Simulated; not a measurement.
# Sn on Al(111), ontop start, 2x2 cell: work function, bands and core levels, part 2 of 5

Wanted: core-level shifts and unfolded surface bands for Sn on Al(111), ontop start, 2x2 cell.

DFT, PBE, plane-wave PAW, default files, scalar-relativistic (the session's first sound run).

So far, work function, upper face (eV): step 2 (the clean face) 4.02.

## 3. Relaxation

System of this step: Al16Sn. The cell holds 17 atoms: 1 Sn and 16 Al. Its edges and angles: a = 5.713 Å, b = 5.713 Å, c = 24.547 Å, α = 90.0°, β = 90.0°, γ = 60.0°. It derives from Al. How the cell was made: adsorbate; added: Sn; site: ontop; coverage 0.25 monolayer; cell: 2x2; on one face. Regions: ad, 1 atom (1 Sn); L1, 4 atoms (4 Al); L2, 4 atoms (4 Al); L3, 4 atoms (4 Al); rest, 4 atoms (4 Al). Vacuum lies along c.

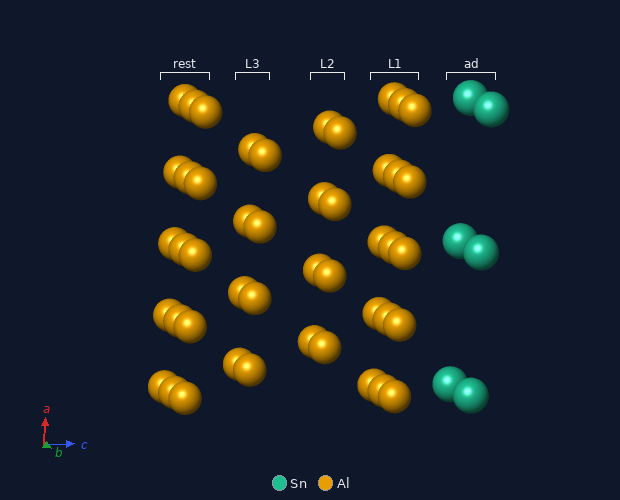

The cell of this step (tin teal, aluminium orange). 2×1×1 cells are drawn. Some periodic images of atoms are drawn too.

Levels and vacuum steps follow bond lengths, so the atoms are relaxed first. 8 atoms are held to stand for the bulk. A dipole correction cancels the field between unlike faces.

Input file input.yaml:

```yaml
crystal:
  lattice:
    - [5.713422792, 0.0, 0.0]
    - [2.856711396, 4.9479692804, 0.0]
    - [0.0, 0.0, 24.5474852626]
  atoms:
    - { symbol: Sn, position: [0.00246723, 0.0, 0.694469722] }
    - { symbol: Al, position: [0.0, 0.0, 0.590589427] }
    - { symbol: Al, position: [0.5, 0.0, 0.590589427] }
    - { symbol: Al, position: [0.0, 0.5, 0.590589427] }
    - { symbol: Al, position: [0.5, 0.5, 0.590589427] }
    - { symbol: Al, position: [0.833333333, 0.333333333, 0.495569711] }
    - { symbol: Al, position: [0.333333333, 0.333333333, 0.495569711] }
    - { symbol: Al, position: [0.833333333, 0.833333333, 0.495569711] }
    - { symbol: Al, position: [0.333333333, 0.833333333, 0.495569711] }
    - { symbol: Al, position: [0.166666667, 0.166666667, 0.400549995] }
    - { symbol: Al, position: [0.666666667, 0.166666667, 0.400549995] }
    - { symbol: Al, position: [0.166666667, 0.666666667, 0.400549995] }
    - { symbol: Al, position: [0.666666667, 0.666666667, 0.400549995] }
    - { symbol: Al, position: [0.0, 0.0, 0.305530278] }
    - { symbol: Al, position: [0.5, 0.0, 0.305530278] }
    - { symbol: Al, position: [0.0, 0.5, 0.305530278] }
    - { symbol: Al, position: [0.5, 0.5, 0.305530278] }
kpoints:
  mp_grid: { grid: [6, 6, 1] }
scf:
  occupations: { method: fermi_dirac, width: 0.05 }
  n_extra_bands: 14
hamiltonian:
  xc: pbe
  pseudopotentials: { kind: paw }
output:
  forces: true
  write_potential: true
  volumetric_format: []
efield:
  axis: 3
  dipole_correction: true
relax:
  f_tol: 0.03
  max_steps: 45
  constraints: [{ sites: [9, 10, 11, 12, 13, 14, 15, 16] }]
```

On the command line:

```console
dft run input.yaml --threads 4 --pin off --max-ram 12288MiB --backend cpu --events-out ev --progress --plain --runs-dir out
```

Numbers of over 12 decimals in the logs are rounded to 6 here.

Output:

```text
[...]
Crystal: 17 atoms, lattice volume = 693.953 Å³
Basis set: ecut = 420 eV, 13595 PW (Γ), exchange–correlation on 80×80×360 points (8 copies of the dense FFT grid, shifted against one another)
Bands: 45, of which v1, the nominal top of the filled ones, is band 31 counted from 1 (30 counted from 0)
Symmetry: 1 space group operations
[...]
k-points: 20 of 36 (time reversal used)
[...]
SCF iter   1: F=—  HF=-14620.329252 eV  |F-HF|=—  |Δ(HF+E_count)|=         —  Δρ=1.81e-3  dr2=2.19e-1  ethr=1.77e-3  p=0.021 e·Å  D=5.35e-3 V/Å  ΔV_dip=-0.13 eV  dr2_dipole=1.62e-2  V_vac-E_F(+/−)=3.85/3.98 eV  ⟨swp⟩=10.8  Hψ=5333  notcnv=0  defer=5
[...]
SCF iter   6: F=-14620.303658 eV  HF=-14620.303658 eV  |F-HF|=6.00e-8  |Δ(HF+E_count)|=   2.35e-6  Δρ=1.00e-5  dr2=2.11e-6  ethr=3.63e-8  p=-0.001 e·Å  D=-1.50e-4 V/Å  ΔV_dip=0.00 eV  dr2_dipole=3.22e-8  V_vac-E_F(+/−)=4.10/4.10 eV  ⟨swp⟩=14.2  Hψ=8491  notcnv=0
SCF 1 converged in 6 iterations: F = -14620.303658 eV  dr2 = 2.11e-6
  Residual-converged pass: ⟨swp⟩=1.1  Hψ=983  notcnv=0  max |occ|·‖R‖ = 7.0e-9 eV (tolerance 1.0e-8 eV)  dr2=2.11e-6  dr2_onsite=2.88e-8  max |Δocc| = 1.4e-10
[...]
relax step   1: F+E_penalty+E_count = -14620.30365824 eV  Δ(F+E_penalty+E_count) = +0.000e0 eV  max|allowed force component| = 1.108e0 eV/Å  Δτ_max = 0.0000 Å  (6 SCF iters, dr2 threshold 2.25e-5 eV, accepted)
[...]
SCF iter   5: F=-14620.471128 eV  HF=-14620.471128 eV  |F-HF|=2.77e-7  |Δ(HF+E_count)|=   4.22e-6  Δρ=3.33e-5  dr2=1.73e-5  ethr=1.24e-7  p=0.010 e·Å  D=2.70e-3 V/Å  ΔV_dip=-0.07 eV  dr2_dipole=1.46e-7  V_vac-E_F(+/−)=4.04/4.11 eV  ⟨swp⟩=12.9  Hψ=8900  notcnv=0
SCF 2 converged in 5 iterations: F = -14620.471128 eV  dr2 = 1.73e-5
[...]
relax step   2: F+E_penalty+E_count = -14620.47112752 eV  Δ(F+E_penalty+E_count) = -1.675e-1 eV  max|allowed force component| = 2.356e-1 eV/Å  Δτ_max = 0.1948 Å  (5 SCF iters, dr2 threshold 7.68e-5 eV, accepted)
[...]
SCF iter   7: F=-14620.541748 eV  HF=-14620.541748 eV  |F-HF|=2.21e-8  |Δ(HF+E_count)|=   9.60e-7  Δρ=5.13e-6  dr2=3.64e-7  ethr=5.60e-9  p=0.007 e·Å  D=1.94e-3 V/Å  ΔV_dip=-0.05 eV  dr2_dipole=1.38e-7  V_vac-E_F(+/−)=4.07/4.11 eV  ⟨swp⟩=12.7  Hψ=7410  notcnv=0
SCF 3 converged in 7 iterations: F = -14620.541748 eV  dr2 = 3.64e-7
relax step   3: F+E_penalty+E_count = -14620.54174819 eV  Δ(F+E_penalty+E_count) = -7.062e-2 eV  max|allowed force component| = 1.960e-1 eV/Å  Δτ_max = 0.1956 Å  (7 SCF iters, dr2 threshold 3.47e-6 eV, accepted)
[... from here on, the SCF cycles and remarks between the steps are left out ...]
relax step   4: F+E_penalty+E_count = -14620.57097450 eV  Δ(F+E_penalty+E_count) = -2.923e-2 eV  max|allowed force component| = 2.227e-1 eV/Å  Δτ_max = 0.1234 Å  (6 SCF iters, dr2 threshold 2.40e-6 eV, accepted)
relax step   5: F+E_penalty+E_count = -14620.63856191 eV  Δ(F+E_penalty+E_count) = -6.759e-2 eV  max|allowed force component| = 3.986e-1 eV/Å  Δτ_max = 0.1952 Å  (5 SCF iters, dr2 threshold 3.43e-5 eV, accepted)
relax step   6: F+E_penalty+E_count = -14620.74217714 eV  Δ(F+E_penalty+E_count) = -1.036e-1 eV  max|allowed force component| = 4.596e-1 eV/Å  Δτ_max = 0.1968 Å  (5 SCF iters, dr2 threshold 1.00e-4 eV, accepted)
relax step   7: F+E_penalty+E_count = -14620.85626073 eV  Δ(F+E_penalty+E_count) = -1.141e-1 eV  max|allowed force component| = 3.792e-1 eV/Å  Δτ_max = 0.1957 Å  (4 SCF iters, dr2 threshold 1.00e-4 eV, accepted)
relax step   8: F+E_penalty+E_count = -14620.97209882 eV  Δ(F+E_penalty+E_count) = -1.158e-1 eV  max|allowed force component| = 2.390e-1 eV/Å  Δτ_max = 0.1952 Å  (5 SCF iters, dr2 threshold 9.79e-5 eV, accepted)
relax step   9: F+E_penalty+E_count = -14621.05353405 eV  Δ(F+E_penalty+E_count) = -8.144e-2 eV  max|allowed force component| = 1.137e-1 eV/Å  Δτ_max = 0.1975 Å  (5 SCF iters, dr2 threshold 2.27e-5 eV, accepted)
relax step  10: F+E_penalty+E_count = -14621.09117403 eV  Δ(F+E_penalty+E_count) = -3.764e-2 eV  max|allowed force component| = 6.201e-2 eV/Å  Δτ_max = 0.1943 Å  (6 SCF iters, dr2 threshold 2.92e-6 eV, accepted)
relax step  11: F+E_penalty+E_count = -14621.11471555 eV  Δ(F+E_penalty+E_count) = -2.354e-2 eV  max|allowed force component| = 9.051e-2 eV/Å  Δτ_max = 0.2000 Å  (7 SCF iters, accepted)
relax step  12: F+E_penalty+E_count = -14621.13726716 eV  Δ(F+E_penalty+E_count) = -2.255e-2 eV  max|allowed force component| = 7.285e-2 eV/Å  Δτ_max = 0.1953 Å  (6 SCF iters, dr2 threshold 2.44e-6 eV, accepted)
relax step  13: F+E_penalty+E_count = -14621.15419873 eV  Δ(F+E_penalty+E_count) = -1.693e-2 eV  max|allowed force component| = 2.344e-2 eV/Å  Δτ_max = 0.2000 Å  (6 SCF iters, dr2 threshold 3.44e-6 eV, accepted)
relax step  14: F+E_penalty+E_count = -14621.15419886 eV  Δ(F+E_penalty+E_count) = -1.241e-7 eV  max|allowed force component| = 2.334e-2 eV/Å  Δτ_max = 0.0000 Å  (3 SCF iters, accepted)
relax step  15: F+E_penalty+E_count = -14621.15604007 eV  Δ(F+E_penalty+E_count) = -1.841e-3 eV  max|allowed force component| = 2.745e-2 eV/Å  Δτ_max = 0.1386 Å  (7 SCF iters, accepted)
SCF iter   1: F=—  HF=-14621.156590 eV  |F-HF|=—  |Δ(HF+E_count)|=         —  Δρ=3.45e-4  dr2=1.98e-3  ethr=1.27e-5  p=-0.020 e·Å  D=-5.20e-3 V/Å  ΔV_dip=0.13 eV  dr2_dipole=3.63e-6  V_vac-E_F(+/−)=4.25/4.12 eV  ⟨swp⟩=3.0  Hψ=2586  notcnv=0  defer=41
[...]
SCF iter   6: F=-14621.156322 eV  HF=-14621.156322 eV  |F-HF|=4.40e-9  |Δ(HF+E_count)|=   6.92e-8  Δρ=8.57e-7  dr2=9.61e-9  ethr=1.61e-10  p=-0.020 e·Å  D=-5.28e-3 V/Å  ΔV_dip=0.13 eV  dr2_dipole=6.70e-10  V_vac-E_F(+/−)=4.25/4.12 eV  ⟨swp⟩=11.9  Hψ=6697  notcnv=0
SCF 16 converged in 6 iterations: F = -14621.156322 eV  dr2 = 9.61e-9
relax step  16: F+E_penalty+E_count = -14621.15632216 eV  Δ(F+E_penalty+E_count) = -2.821e-4 eV  max|allowed force component| = 2.944e-2 eV/Å  Δτ_max = 0.0328 Å  (6 SCF iters, accepted)
NSCF: frozen V_eff on 20 k-points
[...]
WARN: The output density's exchange-correlation potential varies sharply where the density is thin. Do not read a vacuum level from v_tot or v_xc, or from such a field of the output density. On a cell that repeats whose density bears no net charge and no dipole along the vacuum's axis use v_es (v_loc + v_h of the components); under efield.dipole_correction with no amplitude use v_es + v_field, which holds any externa [...]
SCF converged after 6 iterations
Free energy (F): -14621.156322 eV
[...]
Internal energy: -14621.091257 eV  (E = F + TS)
E sigma→0 (E₀):  -14621.123790 eV
Entropy (-TS):   -0.065065 eV (-3.827 meV/atom)
Fermi energy:    1.030002 eV
Dipole field:    D = -0.005262 V/Å  (p = -0.020179 e·Å, saw-weighted, corrected)
Work function:   Φ+ = 4.2491 eV   Φ− = 4.1199 eV
[...]
--- Forces (eV/Å), atoms counted from 1 ---
  atom   1  Sn     0.00531396    -0.02299174     0.01684186
  atom   2  Al    -0.02944135     0.01626662    -0.02246353
  atom   3  Al     0.02315262     0.01504504    -0.02458513
  atom   4  Al     0.00259450    -0.01169686    -0.01200607
  atom   5  Al     0.00150975     0.00566833     0.01612882
  atom   6  Al    -0.00163249     0.01051415     0.00975248
  atom   7  Al    -0.00297956     0.00829619     0.00663723
  atom   8  Al    -0.00268936    -0.00527974     0.00977936
  atom   9  Al     0.00262409    -0.01117325     0.00482606
  atom  10  Al     0.00082973    -0.02502952    -0.00466803
  atom  11  Al     0.00028393    -0.00082137     0.10411050
  atom  12  Al     0.02068482     0.01008974     0.00266424
  atom  13  Al    -0.02087141     0.01098365    -0.00031472
  atom  14  Al    -0.00431453     0.00269816    -0.00147244
  atom  15  Al     0.00461029     0.00180709    -0.00110631
  atom  16  Al    -0.00064385     0.00063066    -0.10193264
  atom  17  Al     0.00096681    -0.00501426    -0.00221381
  max |Σ_I F_I| component: 2.21e-5 eV/Å
--- Band table (eV; the first three rows and the last of 20) ---
  k-point 0: bands = [... 27 lower, -1.1398, -0.9483, 0.3886, 0.3937, 0.5646, 0.7872, 0.9956, 1.0855, ... 10 higher]
  k-point 1: bands = [... 27 lower, -0.5052, -0.2338, 0.1473, 0.1847, 0.6228, 0.8964, 1.1833, 1.5162, ... 10 higher]
  k-point 2: bands = [... 27 lower, 0.0142, 0.5244, 0.9341, 1.0175, 1.2892, 1.5530, 1.5731, 1.7320, ... 10 higher]
  k-point 19: bands = [... 27 lower, 0.5087, 0.8592, 0.8973, 1.3353, 1.4889, 1.5951, 1.6215, 1.7886, ... 10 higher]
--- Relaxed structure (16 steps of the walk, 16 accepted, 0 SCFs on fresh bases) ---
  F+E_penalty+E_count = -14621.15632216 eV   max|allowed force component| = 2.944e-2 eV/Å
  atoms:
    - { symbol: Sn, position: [0.331756, -0.166380, 0.679227] }
    - { symbol: Al, position: [-0.013081, 0.00627187, 0.589953] }
    - { symbol: Al, position: [0.506788, 0.00598722, 0.590169] }
    - { symbol: Al, position: [-0.000264837, 0.500256, 0.588336] }
    - { symbol: Al, position: [0.507177, 0.485389, 0.589725] }
    - { symbol: Al, position: [0.834781, 0.333683, 0.494293] }
    - { symbol: Al, position: [0.331809, 0.333622, 0.494373] }
    - { symbol: Al, position: [0.834335, 0.831372, 0.494351] }
    - { symbol: Al, position: [0.333358, 0.833421, 0.495419] }
    - { symbol: Al, position: [0.166666667, 0.166666667, 0.400550] }
    - { symbol: Al, position: [0.666667, 0.166666667, 0.400550] }
    - { symbol: Al, position: [0.166667, 0.666666667, 0.400550] }
    - { symbol: Al, position: [0.666667, 0.666666667, 0.400550] }
    - { symbol: Al, position: [0.0, 0.0, 0.305530] }
    - { symbol: Al, position: [0.5, 0.0, 0.305530] }
    - { symbol: Al, position: [2.7755575615628914e-17, 0.500000, 0.305530] }
    - { symbol: Al, position: [0.500000, 0.500000, 0.305530] }
```

The job ended after 3.4 min (4 threads of Arm Neoverse V1, shared host; peak memory 1.3 GiB; 13 min of CPU time).

Relaxation path:

```
step  energy less that of the first step (eV)  largest force component (eV/Å)
   1                                   0.0000                          1.1082
   2                                  -0.1675                          0.2356
   3                                  -0.2381                          0.1960
   4                                  -0.2673                          0.2227
   5                                  -0.3349                          0.3986
   6                                  -0.4385                          0.4596
   7                                  -0.5526                          0.3792
   8                                  -0.6684                          0.2390
   9                                  -0.7499                          0.1137
  10                                  -0.7875                          0.0620
  11                                  -0.8111                          0.0905
  12                                  -0.8336                          0.0729
  13                                  -0.8505                          0.0234
  14                                  -0.8505                          0.0233
  15                                  -0.8524                          0.0275
  16                                  -0.8527                          0.0294
```

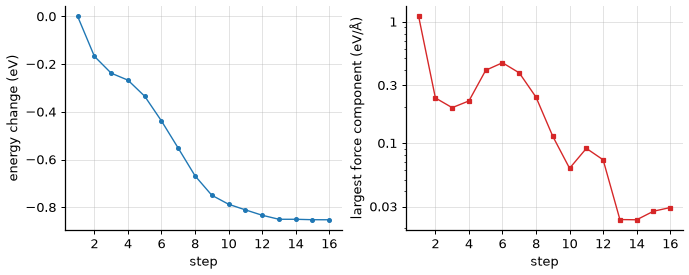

Energy and largest force along the relaxation.

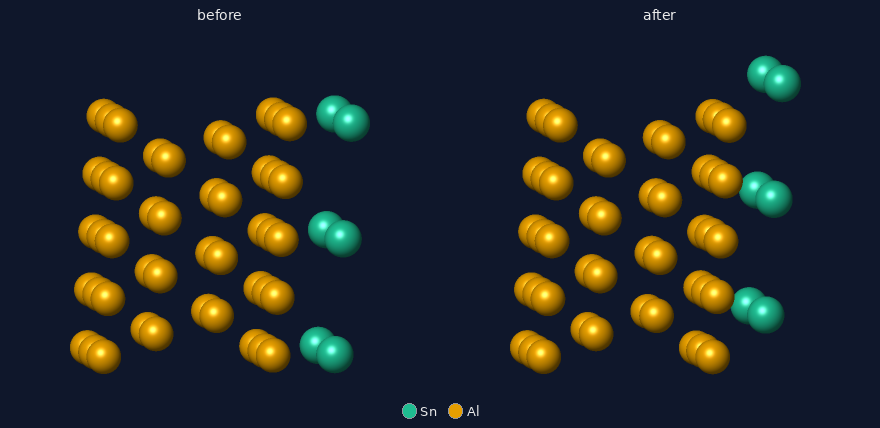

Before and after, at one scale.

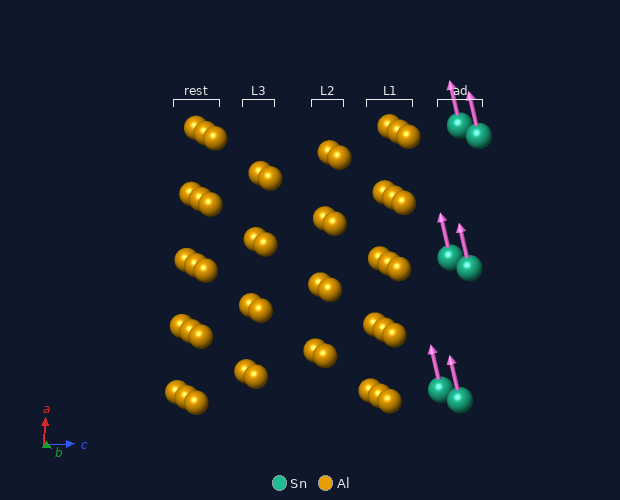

Displacements in the relaxation, scaled; the longest in the cell stands for 1.67 Å. 2×1×1 cells are drawn. Some periodic images of atoms are drawn too.

The atoms that moved most (Å):

```csv
atom,dx,dy,dz,length
Sn1,1.406,-0.823,-0.374,1.672
Al5,-0.001,-0.072,-0.021,0.075
Al2,-0.057,0.031,-0.016,0.067
Al3,0.056,0.030,-0.010,0.064
Al4,-0.001,0.001,-0.055,0.055
Al6,0.009,0.002,-0.031,0.033
Al8,0.000,-0.010,-0.030,0.031
Al7,-0.008,0.001,-0.029,0.030
```

Numbers from this step:

| Property | Result |
| --- | --- |
| free energy | -14621.1563 eV |
| energy at zero smearing | -14621.1238 eV |
| smearing term TS | 0.06507 eV |
| Fermi energy | 1.030 eV |
| symmetry operations | 1 |
| work function, upper face | 4.249 eV |
| work function, lower face | 4.120 eV |

The relaxation ends 50 meV an atom lower, with a largest force component of 0.029 eV/Å on the free atoms. For the work function, upper face, step 2 gave 4.02 eV; this run, with 17 atoms, gives 4.25 eV (+6 %).

[end of part 2 of 5]

[Logs are printed without paths, hosts, clocks, repeated set-up lines and the standing remarks that a program may print on its own settings, such as how far it seeks lower states.]

[Hosts, paths, dates, database ids (printed as entryN), source tags and the programs' standing remarks are cut or masked in the printed files.]

[Maps of the electrostatic potential energy from the program leave out the sawtooth potential of an applied field or a dipole correction, so their vacuum need not be flat; work functions include it.]
